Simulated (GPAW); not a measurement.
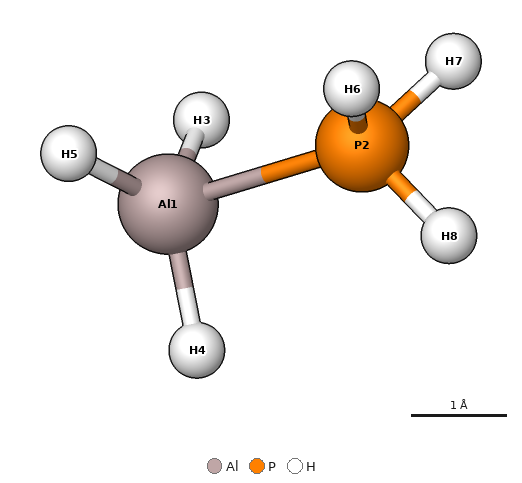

*The input geometry (ball-and-stick view, seen at a tilt; atoms are numbered from 1 in the order of the input). Sticks mark near contacts.*

Property calculation of AlPH₆

AlPH₆, SMILES [AlH3-][PH3+], computed with PBE/real-space grid, RKS, scalar-relativistic datasets (GPAW 26.7.0).

The geometry comes from this level: GFN2-xTB.

Input file (run.py):
```python
import numpy as np
from ase.io import read
from ase.units import Debye
from gpaw import GPAW

# Atomic positions
atoms = read('mol.xyz')
atoms.center(vacuum=4.5)

# DFT calculator
gpaw_calc = GPAW(mode='fd', h=0.2, xc='PBE', maxiter=100, txt='-')
atoms.calc = gpaw_calc

energy = atoms.get_potential_energy()
print(f'Energy: {energy:.5f} eV')
forces = atoms.get_forces()
print('Forces (eV/Ang)')
for symbol, f in zip(atoms.symbols, forces):
    print(f'{symbol:2} {f[0]:9.4f} {f[1]:9.4f} {f[2]:9.4f}')
dipole = atoms.get_dipole_moment() / Debye
print(f'Dipole                  {np.linalg.norm(dipole):.3f} D')
homo, lumo = gpaw_calc.get_homo_lumo()
print(f'HOMO                    {homo:.3f} eV')
print(f'LUMO = {lumo:.3f} eV')
print(f'Gap: {lumo - homo:.3f} eV')
```

File mol.xyz:
```
8

Al    -0.494910     0.176720    -1.383090
P      0.354350    -0.131300     0.980840
H      0.479950    -0.854750    -2.049390
H     -1.971260    -0.256910    -1.077990
H     -0.159530     1.706380    -1.471330
H      0.878810     0.923450     1.704510
H      1.384890    -0.998040     1.296750
H     -0.472280    -0.565540     1.999720
```

Launched with:
```bash
python3 run.py
```

Log:
```
__  _  _
 | _ |_)|_||  |
 |__||  | ||/\| - 26.7.0

units:  Angstrom and eV
cores:  1
OpenMP: False

Versions:
  Python: 3.12.14
  ASE:    3.29.0
  Numpy:  2.5.5
  Scipy:  1.18.1
  Libxc:  7.0.0

        _gpaw.cpython-312-aarch64-linux-gnu.so

Input parameters:
  mode=FD(),
  h=0.2,
  maxiter=100,
  xc=XC(name='PBE')

Diagonalizing LCAO Hamiltonian
Converting LCAO to fd mode
        .-----------------------------.
       /|                             |
      / |                             |
     /  |                             |
    /   |                             |
   /    |                             |
  /     |                             |
 *      |                             |
 |      |                             |
 |      |              H              |
 |      |          H                  |
 |      |            P H              |
 |      |            H                |
 |      |      H   Al                 |
 |      |                             |
 |      |            H                |
 |      .-----------------------------.
 |     /                             /
 |    /                             /
 |   /                             /
 |  /                             /
 | /                             /
 |/                             /
 *-----------------------------*

Atoms  # Å, Bohr magnetons
|   | symbol |        x |        y |        z |    initial magnetic moments |
|---|--------|----------|----------|----------|-----------------------------|
| 0 |     Al | 5.976350 | 5.674760 | 5.166300 | ( 0.0000,  0.0000,  0.0000) |
| 1 |      P | 6.825610 | 5.366740 | 7.530230 | ( 0.0000,  0.0000,  0.0000) |
| 2 |      H | 6.951210 | 4.643290 | 4.500000 | ( 0.0000,  0.0000,  0.0000) |
| 3 |      H | 4.500000 | 5.241130 | 5.471400 | ( 0.0000,  0.0000,  0.0000) |
| 4 |      H | 6.311730 | 7.204420 | 5.078060 | ( 0.0000,  0.0000,  0.0000) |
| 5 |      H | 7.350070 | 6.421490 | 8.253900 | ( 0.0000,  0.0000,  0.0000) |
| 6 |      H | 7.856150 | 4.500000 | 7.846140 | ( 0.0000,  0.0000,  0.0000) |
| 7 |      H | 5.998980 | 4.932500 | 8.549110 | ( 0.0000,  0.0000,  0.0000) |

Unit cell  # Å
| periodic |         x |         y |         z |   lengths |    angles |
|----------|-----------|-----------|-----------|-----------|-----------|
|       no | 12.356150 |  0.000000 |  0.000000 | 12.356150 | 90.000000 |
|       no |  0.000000 | 11.704420 |  0.000000 | 11.704420 | 90.000000 |
|       no |  0.000000 |  0.000000 | 13.049110 | 13.049110 | 90.000000 |

Number of symmetries: 1
Symmetry operations  # r_c * U_cc + t_c -> r_c
|   | kind |            matrix            |
|---|------|------------------------------|
| 0 |  E   |  1, 0, 0,  0, 1, 0,  0, 0, 1 |

BZ-sampling:
  Number of BZ points: 1
  Number of IBZ points: 1

  Monkhorst-Pack size: [1, 1, 1]
  Monkhorst-Pack shift: [0, 0, 0]

K-points  # in reciprocal-cell coordinates
|   |                                coordinates |     weight |
|---|--------------------------------------------|------------|
| 0 | (  0.00000000,   0.00000000,   0.00000000) | 1.00000000 |

Uniform wave function grid shape: (np.int64(59), np.int64(59), np.int64(63))
Spin-components: 1 (collinear spins)
Bands:           13
Projectors:      28
Spin-degeneracy: 2
Datatype:        float64

  Storage: CPU
  Wave functions: 22_807_512 bytes (22_807_512 per core)

Parallelization:
  kpt:    1
  domain: 1
  band:   1

Density:
  Valence electrons: 14.0
  Components: 1
  Grid points: [60 60 64]
  Charge: 0.0  # |e|

Potential:
  Grid points: [60 60 64]

species:
  Al:
    name:    Aluminium
    Z:       13.0
    valence: 3
    core:    10
    charge:  0.0  # [|e|]
    file:    Al.PBE.gz
    compensation charges:
      type: gauss
      rc: 0.34  # [Å]
      lmax: 2
    cutoffs:
      filter: 1.91  # [Å]
      core: 2.36  # [Å]
    projectors
    | kind |    occ | energy [eV] | rcut [Å] |
    |------|--------|-------------|----------|
    |   3s |  2.000 |      -7.753 |    1.085 |
    |   3p |  1.000 |      -2.712 |    1.085 |
    |    s |        |      19.459 |    1.085 |
    |    p |        |      24.499 |    1.085 |
    |    d |        |       0.000 |    1.085 |

    Using partial waves for Al as LCAO basis

  P:
    name:    Phosphorus
    Z:       15.0
    valence: 5
    core:    10
    charge:  0.0  # [|e|]
    file:    P.PBE.gz
    compensation charges:
      type: gauss
      rc: 0.30  # [Å]
      lmax: 2
    cutoffs:
      filter: 1.69  # [Å]
      core: 1.81  # [Å]
    projectors
    | kind |    occ | energy [eV] | rcut [Å] |
    |------|--------|-------------|----------|
    |   3s |  2.000 |     -13.968 |    0.953 |
    |   3p |  3.000 |      -5.506 |    0.953 |
    |    s |        |      13.244 |    0.953 |
    |    p |        |      21.705 |    0.953 |
    |    d |        |       0.000 |    0.953 |

    Using partial waves for P as LCAO basis

  H:
    name:    Hydrogen
    Z:       1.0
    valence: 1
    core:    0
    charge:  0.0  # [|e|]
    file:    H.PBE.gz
    compensation charges:
      type: gauss
      rc: 0.15  # [Å]
      lmax: 2
    cutoffs:
      filter: 0.85  # [Å]
      core: 0.53  # [Å]
    projectors
    | kind |    occ | energy [eV] | rcut [Å] |
    |------|--------|-------------|----------|
    |   1s |  1.000 |      -6.494 |    0.476 |
    |    s |        |      20.717 |    0.476 |
    |    p |        |       0.000 |    0.476 |

    Using partial waves for H as LCAO basis

Reference energy: -15981.277897  # eV

eigensolver:
  PPCG
  Converge bands: occupied
  niter=2

density mixing:
  MSR1-Mixer
  Pratt-step length: 0.05
  Maximum mixing coefficient: 0.75
  Old densities: 10
  SVD Regularization: 0.005
  Good broyden scale: 1.0
  Trust region scale: 1.0
  Backstep threshold: 4.0
  History deletion threshold: 6.0
  Fourier metric: weight=20.0, sigma=0.015

occupation numbers:
  # Zero width

FastPoissonSolver using
    Stencil: 6*3+1=19 point O(h^6) finite-difference Laplacian
    FFT axes: []
    FST axes: [np.int64(0), np.int64(1), np.int64(2)]

xc functional:
  name: PBE with 2 nearest neighbor stencil
interpolation: tri-quintic # 5. degree polynomial

Initialization done in: 1.339 s

convergence criteria:
- Maximum [total energy] change in last 3 cyles: 0.0005 eV / valence electron
- Maximum integral of absolute [dens]ity change: 0.0001 electrons / valence electron
- Maximum integral of absolute [eigenst]ate change: 4e-08 eV^2 / valence electron
maximum number of iterations: 100

SCF iterations
|iter     |     time |      energy | eigst |  dens |
|---------|----------|-------------|-------|-------|
|iter:   1| 00:00:01 |  -30.786161 | +1.09 |       |
|iter:   2| 00:00:02 |  -30.576375 | -0.04 | -0.52 |
|iter:   3| 00:00:03 |  -28.448496 | +0.10 | -0.55 |
|iter:   4| 00:00:04 |  -28.446948 | -0.63 | -1.29 |
|iter:   5| 00:00:05 |  -28.454771 | -1.62 | -1.69 |
|iter:   6| 00:00:06 |  -28.456503 | -2.28 | -2.05 |
|iter:   7| 00:00:07 |  -28.456542c| -3.06 | -2.91 |
|iter:   8| 00:00:08 |  -28.456555c| -3.80 | -3.43 |
|iter:   9| 00:00:09 |  -28.456558c| -4.48 | -3.96 |
|iter:  10| 00:00:10 |  -28.456559c| -5.17 | -4.49c|
|iter:  11| 00:00:10 |  -28.456559c| -5.77 | -4.82c|
|iter:  12| 00:00:11 |  -28.456559c| -6.47 | -5.15c|
|iter:  13| 00:00:12 |  -28.456559c| -7.04 | -5.58c|
|iter:  14| 00:00:13 |  -28.456559c| -7.43c| -5.68c|

Converged in 14 steps
SCF loop duration: 11.990 s (0.856 s/step)
Energy contributions relative to reference atoms: (reference = -15981.277897)

Energy contributions:
  Kinetic:          39.762309
  Coulomb:         -41.315546
  Zero:             -0.111834
  External:          0.000000
  Xc:              -26.791487
  Entropy:           0.000000
  Spinorbit:         0.000000
  ----------------------------
  Free energy:     -28.456559
  Extrapolated:    -28.456559

dipole moment: (0.268525, -0.098481, 0.744445)  # |e|*Ang

Fermi level: -4.010
Eigenvalues  # (at kpt = [0.000, 0.000, 0.000])
| band index |      eig [eV] | occ [0-2] |
|------------|---------------|-----------|
|          0 |       -17.490 |     2.000 |
|          1 |       -10.700 |     2.000 |
|          2 |       -10.684 |     2.000 |
|          3 |       -10.438 |     2.000 |
|          4 |        -7.786 |     2.000 |
|          5 |        -6.692 |     2.000 |
|          6 |        -6.686 |     2.000 |
|          7 |        -1.334 |     0.000 |
|          8 |        -1.319 |     0.000 |
|          9 |        -1.123 |     0.000 |
|         10 |        -0.030 |     0.000 |
|         11 |         0.197 |     0.000 |
|         12 |         0.602 |     0.000 |

Gap: 5.353 eV
Transition (v -> c):
  (s=0, k=0, n=6, [0.00, 0.00, 0.00]) -> (s=0, k=0, n=7, [0.00, 0.00, 0.00])
No difference between direct/indirect transitions
vacuum-level: 0.000  # V
Energy: -28.45656 eV

Forces  # eV/Ang
|        x |        y |        z |
|----------|----------|----------|
|  0.04237 | -0.01969 |  0.13498 |  # Al   0
| -0.22468 |  0.08693 | -0.72825 |  # P    1
|  0.27850 | -0.33426 | -0.25720 |  # H    2
| -0.49399 | -0.13280 |  0.03585 |  # H    3
|  0.08581 |  0.48924 | -0.08070 |  # H    4
|  0.29430 |  0.83193 |  0.31906 |  # H    5
|  0.70155 | -0.63952 | -0.00410 |  # H    6
| -0.69825 | -0.29893 |  0.55595 |  # H    7

Force computation time: 0.050  # s
Forces (eV/Ang)
Al    0.0424   -0.0197    0.1350
P    -0.2247    0.0869   -0.7282
H     0.2785   -0.3343   -0.2572
H    -0.4940   -0.1328    0.0358
H     0.0858    0.4892   -0.0807
H     0.2943    0.8319    0.3191
H     0.7015   -0.6395   -0.0041
H    -0.6982   -0.2989    0.5559
Dipole                  3.831 D
HOMO                    -6.686 eV
LUMO = -1.334 eV
Gap: 5.353 eV
```

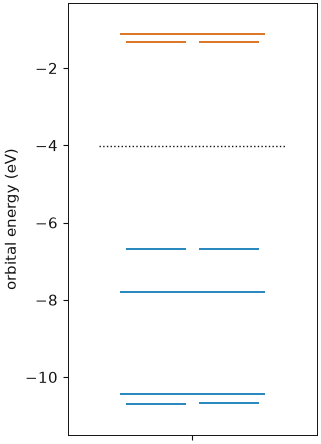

*Orbital energies near the frontier; the dotted line parts filled from empty levels, and levels within 0.02 eV of each other stand side by side.*

Highest filled −6.69 eV, lowest empty −1.33 eV, 5.36 eV apart.

Summary:

| quantity | value |
| --- | --- |
| outcome | converged |
| energy relative to the program's reference atoms | −28.4566 eV |
| largest force | 0.949 eV/Å |
| HOMO | −6.69 eV |
| LUMO | −1.33 eV |
| dipole moment | 3.83 D |
| hardware | 1 thread of Arm Neoverse V2, 24 GiB of memory available, shared host |
| wall time | 14 s |
| peak memory | 0.57 GiB |
